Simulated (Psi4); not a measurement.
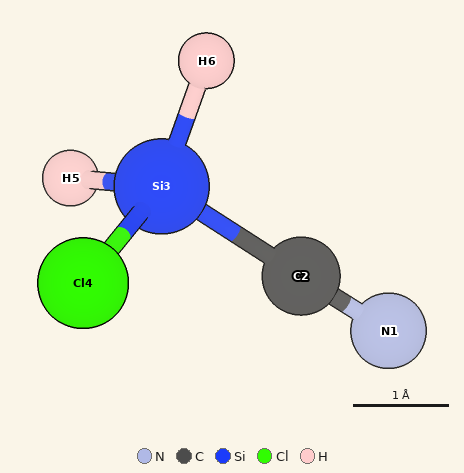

**Figure 1.** The input geometry (ball-and-stick view, seen at a tilt; atoms are numbered from 1 in the order of the input).

## CH$_{2}$ClNSi: property calculation

- system: CH$_{2}$ClNSi, SMILES N#C[SiH2]Cl
- method: PBE/cc-pVDZ-DK, RKS, sfX2C (Psi4 1.11)

The geometry comes from this level: PBE0-D4/def2-TZVP.

Input file (job.in):
```
memory 1600 MB

molecule mol {
  0 1
  N      0.718400    -2.181700     0.871400
  C      0.411500    -1.147500     0.468400
  Si    -0.052400     0.521300    -0.167200
  Cl    -1.890800     0.388400    -1.028300
  H      0.951900     0.912500    -1.173900
  H     -0.096700     1.443000     0.983200
  symmetry c1
}

set globals {
  basis                cc-pVDZ-DK
  reference            rks
  puream               true
  scf_type             pk
  dft_radial_points    99
  dft_spherical_points 590
  relativistic         x2c
}

result, w = energy('pbe', return_wfn=True)
oeprop(w, 'DIPOLE', 'QUADRUPOLE', 'MULLIKEN_CHARGES', 'LOWDIN_CHARGES', title='PBE')
print_variables()
```

Machine: 1 thread of Intel Xeon @ 2.60GHz (Ice Lake), 24 GiB of memory available, shared host.

Launch command:
```bash
psi4 job.in job.out -n 1
```

The program's output:
```
Psi4 1.11 release

Relativistic analytic gradients are not implemented yet, re-routing to finite differences.

   => Loading Basis Set <=

    Name: CC-PVDZ-DK
    Role: ORBITAL
    Keyword: BASIS

         ---------------------------------------------------------
                                   SCF
                              RKS Reference
                        1 Threads,   1525 MiB Core
         ---------------------------------------------------------

  ==> Geometry <==

    Molecular point group: c1
    Full point group: C1

    Geometry (in Angstrom), charge = 0, multiplicity = 1:

       Center              X                  Y                   Z               Mass
    ------------   -----------------  -----------------  -----------------  -----------------
         N            1.287032767738    -2.030209033633     1.124304441235    14.003074004430
         C            0.980132767738    -0.996009033633     0.721304441235    12.000000000000
         SI           0.516232767738     0.672790966367     0.085704441235    27.976926534650
         CL          -1.322167232262     0.539890966367    -0.775395558765    34.968852682000
         H            1.520532767738     1.063990966367    -0.920995558765     1.007825032230
         H            0.471932767738     1.594490966367     1.236104441235     1.007825032230

  Running in c1 symmetry.

  Rotational constants: A =      0.38919  B =      0.08053  C =      0.06837 [cm^-1]
  Rotational constants: A =  11667.53486  B =   2414.15884  C =   2049.60985 [MHz]
  Nuclear repulsion =  175.856438503167283

  Charge       = 0
  Multiplicity = 1
  Electrons    = 46
  Nalpha       = 23
  Nbeta        = 23

  ==> Algorithm <==

  SCF Algorithm Type is PK.
  DIIS enabled.
  MOM disabled.
  Fractional occupation disabled.
  Guess Type is SAD.
  Energy threshold   = 1.00e-06
  Density threshold  = 1.00e-06
  Integral threshold = 1.00e-12

  ==> Primary Basis <==

  Basis Set: CC-PVDZ-DK
    Blend: CC-PVDZ-DK
    Number of shells: 34
    Number of basis functions: 74
    Number of Cartesian functions: 78
    Spherical Harmonics?: true
    Max angular momentum: 2

  ==> DFT Potential <==

   => LibXC <=

    Version 7.1.2

   => Composite Functional: PBE <=

    PBE GGA Exchange-Correlation Functional

    Deriv               =              1
    GGA                 =           TRUE
    Meta                =          FALSE

    Exchange Hybrid     =          FALSE
    MP2 Hybrid          =          FALSE

   => Exchange Functionals <=

    1.0000     XC_GGA_X_PBE

   => Correlation Functionals <=

    1.0000     XC_GGA_C_PBE

   => LibXC Density Thresholds  <==

    XC_GGA_C_PBE:  1.00E-12
    XC_GGA_X_PBE:  1.00E-15

   => Molecular Quadrature <=

    Radial Scheme          =       TREUTLER
    Pruning Scheme         =           NONE
    Nuclear Scheme         =       TREUTLER

    Blocking Scheme        =         OCTREE
    BS radius alpha        =              1
    Pruning alpha          =              1
    Radial Points          =             99
    Spherical Points       =            590
    Total Points           =         331576
    Total Blocks           =           2444
    Max Points             =            256
    Max Functions          =             74
    Weights Tolerance      =       1.00E-15

   => Loading Basis Set <=

    Name: (CC-PVDZ-DK AUX)
    Role: DECON
    Keyword: BASIS_RELATIVISTIC

  ==> Integral Setup <==

  Using in-core PK algorithm.
   Calculation information:
      Number of atoms:                   6
      Number of AO shells:              34
      Number of primitives:            154
      Number of atomic orbitals:        78
      Number of basis functions:        74

      Integral cutoff                 1.00e-12
      Number of threads:                 1

  Performing in-core PK
  Using 7703400 doubles for integral storage.
  We computed 169605 shell quartets total.
  Whereas there are 177310 unique shell quartets.

  ==> DiskJK: Disk-Based J/K Matrices <==

    J tasked:                  Yes
    K tasked:                   No
    wK tasked:                  No
    Memory [MiB]:              526
    Schwarz Cutoff:          1E-12

  Cached 100.0% of DFT collocation blocks in 0.603 [GiB].

 OEINTS: Using relativistic (X2C) overlap, kinetic, and potential integrals.
         ------------------------------------------------------------
         Spin-Free X2C Integrals at the One-Electron Level (SFX2C-1e)
         ------------------------------------------------------------

  ==> X2C Options <==

    Computational Basis: CC-PVDZ-DK
    X2C Basis: (CC-PVDZ-DK AUX)
    The X2C Hamiltonian will be computed in the X2C Basis

    Comparing only 74 out of 148 elements of H_Dirac

    The 1-norm of |H_X2C - H_Dirac| is: 104.980096004056

    WARNING: The X2C and Dirac Hamiltonians have substatially different eigenvalues!
             This is probably caused by the recontraction of the basis set.

  Minimum eigenvalue in the overlap matrix is 6.4977345160E-03.
  Reciprocal condition number of the overlap matrix is 1.6614543599E-03.
    Using symmetric orthogonalization.

  ==> Pre-Iterations <==

  SCF Guess: Superposition of Atomic Densities via on-the-fly atomic UHF (no occupation information).

   -------------------------
    Irrep   Nso     Nmo
   -------------------------
     A         74      74
   -------------------------
    Total      74      74
   -------------------------

  ==> Iterations <==

                        Total Energy        Delta E     RMS |[F,P]|

   @RKS iter SAD:  -845.01181805973010   -8.45012e+02   0.00000e+00
   @RKS iter   1:  -845.24308337941932   -2.31265e-01   7.03332e-03 ADIIS/DIIS
   @RKS iter   2:  -845.00220769481223    2.40876e-01   1.13302e-02 ADIIS/DIIS
   @RKS iter   3:  -845.30626389145743   -3.04056e-01   6.07717e-03 ADIIS/DIIS
   @RKS iter   4:  -845.40341926502026   -9.71554e-02   1.02498e-03 ADIIS/DIIS
   @RKS iter   5:  -845.40622940673666   -2.81014e-03   2.86398e-04 ADIIS/DIIS
   @RKS iter   6:  -845.40648371593261   -2.54309e-04   8.67445e-05 DIIS
   @RKS iter   7:  -845.40650745281823   -2.37369e-05   2.04933e-05 DIIS
   @RKS iter   8:  -845.40650859120615   -1.13839e-06   7.38742e-06 DIIS
   @RKS iter   9:  -845.40650874888809   -1.57682e-07   1.41996e-06 DIIS
   @RKS iter  10:  -845.40650875436506   -5.47698e-09   2.36223e-07 DIIS
  Energy and wave function converged.

  ==> Post-Iterations <==

   Electrons on quadrature grid:
      Ntotal   =   46.0000002456 ; deviation = 2.456e-07

    Orbital Energies [Eh]
    ---------------------

    Doubly Occupied:

       1A   -101.039747     2A    -65.653581     3A    -14.022578
       4A     -9.934249     5A     -9.256596     6A     -7.018447
       7A     -7.010725     8A     -7.010513     9A     -5.157974
      10A     -3.546682    11A     -3.544225    12A     -3.542052
      13A     -0.840582    14A     -0.787446    15A     -0.561427
      16A     -0.429644    17A     -0.383325    18A     -0.376721
      19A     -0.327467    20A     -0.319720    21A     -0.319249
      22A     -0.301699    23A     -0.297498

    Virtual:

      24A     -0.075795    25A     -0.052477    26A     -0.007260
      27A      0.017813    28A      0.040902    29A      0.076434
      30A      0.142173    31A      0.201525    32A      0.217675
      33A      0.243823    34A      0.297265    35A      0.310813
      36A      0.360865    37A      0.366454    38A      0.408392
      39A      0.456597    40A      0.483975    41A      0.499879
      42A      0.542112    43A      0.580154    44A      0.580538
      45A      0.635373    46A      0.639796    47A      0.659239
      48A      0.721143    49A      0.746066    50A      0.760873
      51A      0.786599    52A      0.787300    53A      0.802541
      54A      0.804992    55A      0.863661    56A      1.050494
      57A      1.056136    58A      1.057285    59A      1.166080
      60A      1.199756    61A      1.271745    62A      1.319838
      63A      1.400106    64A      1.480377    65A      1.526577
      66A      1.550925    67A      1.778645    68A      1.791672
      69A      1.825357    70A      1.921181    71A      2.347317
      72A      2.357778    73A      2.402489    74A      2.745739

    Final Occupation by Irrep:
              A
    DOCC [    23 ]
    NA   [    23 ]
    NB   [    23 ]

  @RKS Final Energy:  -845.40650875436506

   => Energetics <=

    Nuclear Repulsion Energy =            175.8564385031672828
    One-Electron Energy =               -1515.1742504709586683
    Two-Electron Energy =                 555.9036079880619354
    DFT Exchange-Correlation Energy =     -61.9923047746355920
    Empirical Dispersion Energy =           0.0000000000000000
    VV10 Nonlocal Energy =                  0.0000000000000000
    Total Energy =                       -845.4065087543650634

Computation Completed

Properties will be evaluated at   0.000000,   0.000000,   0.000000 [a0]

Properties computed using the SCF density matrix

 Multipole Moments:

 ------------------------------------------------------------------------------------
     Multipole            Electronic (a.u.)      Nuclear  (a.u.)        Total (a.u.)
 ------------------------------------------------------------------------------------

 L = 1.  Multiply by 2.5417464519 to convert [e a0] to [Debye]
 Dipole X            :         -3.0509972            3.0857476            0.0347504
 Dipole Y            :         -0.9561321            2.0185761            1.0624440
 Dipole Z            :         -1.2477288            1.0038306           -0.2438981
 Magnitude           :                                                    1.0906334

 ------------------------------------------------------------------------------------

	total time  =         17 seconds =       0.28 minutes

Properties will be evaluated at   0.000000,   0.000000,   0.000000 [a0]

Properties computed using the PBE density matrix

 Multipole Moments:

 ------------------------------------------------------------------------------------
     Multipole            Electronic (a.u.)      Nuclear  (a.u.)        Total (a.u.)
 ------------------------------------------------------------------------------------

 L = 1.  Multiply by 2.5417464519 to convert [e a0] to [Debye]
 Dipole X            :         -3.0509972            3.0857476            0.0347504
 Dipole Y            :         -0.9561321            2.0185761            1.0624440
 Dipole Z            :         -1.2477288            1.0038306           -0.2438981
 Magnitude           :                                                    1.0906334

 L = 2.  Multiply by 1.3450342976 to convert [e a0^2] to [Debye ang]
 Quadrupole XX       :       -218.6032434          190.4911981          -28.1120454
 Quadrupole XY       :        106.7018279         -103.7402539            2.9615740
 Quadrupole XZ       :       -114.0609348          112.8519620           -1.2089728
 Quadrupole YY       :       -208.5125909          177.7361431          -30.7764477
 Quadrupole YZ       :         93.7818430          -91.4441742            2.3376687
 Quadrupole ZZ       :       -116.3814020           88.0987946          -28.2826074
 Traceless XX        :        -37.4374980           38.3824862            0.9449881
 Traceless YY        :        -27.3468454           25.6274312           -1.7194142
 Traceless ZZ        :         64.7843434          -64.0099174            0.7744261

 ------------------------------------------------------------------------------------
  Mulliken Charges: (a.u.)
   Center  Symbol    Alpha    Beta     Spin     Total
       1     N     3.53485  3.53485  0.00000 -0.06971
       2     C     3.06352  3.06352  0.00000 -0.12704
       3    SI     6.82336  6.82336  0.00000  0.35328
       4    CL     8.57319  8.57319  0.00000 -0.14639
       5     H     0.50254  0.50254  0.00000 -0.00507
       6     H     0.50254  0.50254  0.00000 -0.00507

   Total alpha = 23.00000, Total beta = 23.00000, Total charge = -0.00000

  Lowdin Charges: (a.u.)
   Center  Symbol    Alpha    Beta     Spin     Total
       1     N     3.47842  3.47842  0.00000  0.04316
       2     C     3.09392  3.09392  0.00000 -0.18784
       3    SI     6.90828  6.90828  0.00000  0.18345
       4    CL     8.48034  8.48034  0.00000  0.03932
       5     H     0.51952  0.51952  0.00000 -0.03904
       6     H     0.51952  0.51952  0.00000 -0.03905

  Total alpha = 23.00000, Total beta = 23.00000, Total charge = -0.00000

  Variable Map:
  ----------------------------------------------------------------------------
  "CURRENT ENERGY"              =>    -845.406508754365
  "CURRENT REFERENCE ENERGY"    =>    -845.406508754365
  "DD SOLVATION ENERGY"         =>       0.000000000000
  "DFT FUNCTIONAL TOTAL ENERGY" =>    -845.406508754365
  "DFT TOTAL ENERGY"            =>    -845.406508754365
  "DFT VV10 ENERGY"             =>       0.000000000000
  "DFT XC ENERGY"               =>     -61.992304774636
  "GRID ELECTRONS ALPHA"        =>      23.000000122807
  "GRID ELECTRONS BETA"         =>      23.000000122807
  "GRID ELECTRONS TOTAL"        =>      46.000000245613
  "NUCLEAR REPULSION ENERGY"    =>     175.856438503167
  "ONE-ELECTRON ENERGY"         =>   -1515.174250470959
  "PCM POLARIZATION ENERGY"     =>       0.000000000000
  "PE ENERGY"                   =>       0.000000000000
  "SCF ITERATION ENERGY"        =>    -845.406508754365
  "SCF ITERATIONS"              =>      10.000000000000
  "SCF TOTAL ENERGY"            =>    -845.406508754365
  "TWO-ELECTRON ENERGY"         =>     555.903607988062
  "XC GRID RADIAL POINTS"       =>      99.000000000000
  "XC GRID SPHERICAL POINTS"    =>     590.000000000000
  "XC GRID TOTAL POINTS"        =>  331576.000000000000

  Array Variable Map:
  ----------------------------------------------------------------------------
  "CURRENT DIPOLE"              =>       0.034750440501 ... -0.243898123463 1 by 3
  "PBE DIPOLE"                  =>       0.034750440501 ... -0.243898123463 1 by 3
  "PBE QUADRUPOLE"              =>     -28.112045374969 ... -28.282607441320 1 by 6
  "SCF DIPOLE"                  =>       0.034750440501 ... -0.243898123463 1 by 3
  "SCF TOTAL ENERGIES"          =>    -845.011818059730 ... -845.406508754365 1 by 11

    Psi4 run time: 0:00:16.19
```

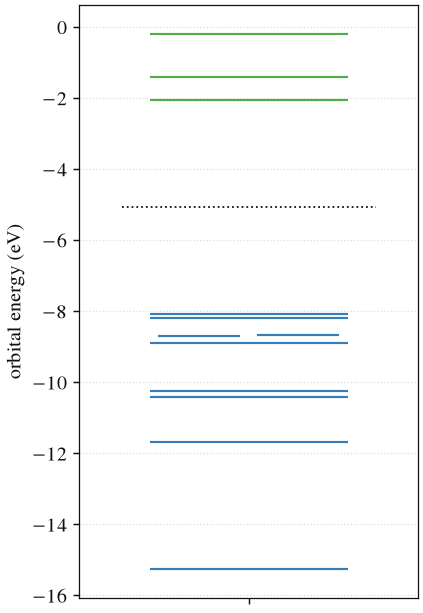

**Figure 2.** Orbital energies near the frontier; the dotted line parts filled from empty levels, and levels within 0.02 eV of each other stand side by side. Highest filled −8.10 eV, lowest empty −2.06 eV, 6.04 eV apart.

Results in brief:

```tsv
quantity	value
outcome	converged
total energy	−845.406509 hartree
basis functions	74
HOMO	−8.10 eV
LUMO	−2.06 eV
dipole moment	2.77 D
wall time	18 s
peak memory	0.99 GiB
```
